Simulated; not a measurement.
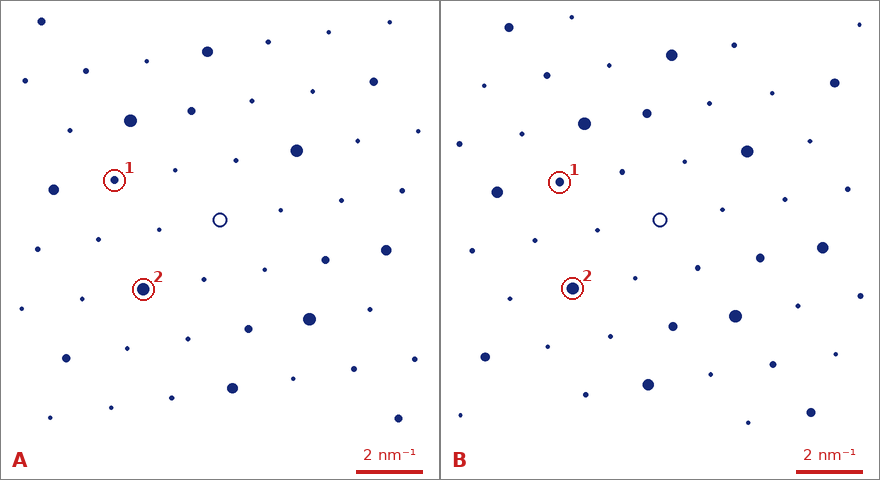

Kinematic electron diffraction patterns (120 kV, B = 0.5 Å², same scale) along [001] of the run's own cell, for the start and the end of one relaxation of Cd2SiPbS4 with DFT, PAW plane waves, pbe. k mesh 6×6×6. The start is a generated model structure, and the relaxation ends in the nearest stationary point of its symmetry, not necessarily the ground state. Spot 1 is -2 1 0 and spot 2 is -1 -1 0 in both.

Start structure:

```
CELL_PARAMETERS angstrom
-3.45341 3.45341 4.13294
3.45341 -3.45341 4.13294
3.45341 3.45341 -4.13294
ATOMIC_POSITIONS crystal
Cd 0.75000 0.25000 0.50000
Cd 0.25000 0.75000 0.50000
Pb 0.50000 0.50000 0.00000
Si 0.00000 0.00000 0.00000
S 0.34781 0.34781 0.38182
S 0.65219 0.03401 0.00000
S 0.96599 0.96599 0.61818
S 0.03401 0.65219 0.00000
```

**Which pattern belongs to the start structure, and which to the relaxed one?**

A is the start: its cell gives d(1) = 2.893 Å, d(2) = 3.155 Å and an angle of 62.7°. B is the relaxed structure, with d(1) = 3.042 Å (+5.1 %), d(2) = 2.938 Å (-6.9 %) and 58.8°.

**What did the relaxation do to the structure and the energy?**

The volume changed by +1.6 % to 25.04 Å³ an atom; with the mean shift removed, the atoms moved by up to 0.29 Å relative to the cell (S most); the space group stayed I-42m (No. 121); the free energy fell by 80 meV an atom. Relaxed cell: a = 6.391 Å, b = 6.391 Å, c = 6.391 Å, α = 107.66°, β = 107.66°, γ = 113.15°.

Run time: the run behind this (8 atoms in its input) took 8.2 min of wall time on 2 threads of Arm Neoverse N1, with a peak memory of 0.61 GiB. Launch command: `dft run input.yaml --threads 2 --pin off --max-ram 2560MiB --backend cpu --events-out ev --progress --plain --runs-dir out`. The host was shared, so the time is rough. The program was a development build.
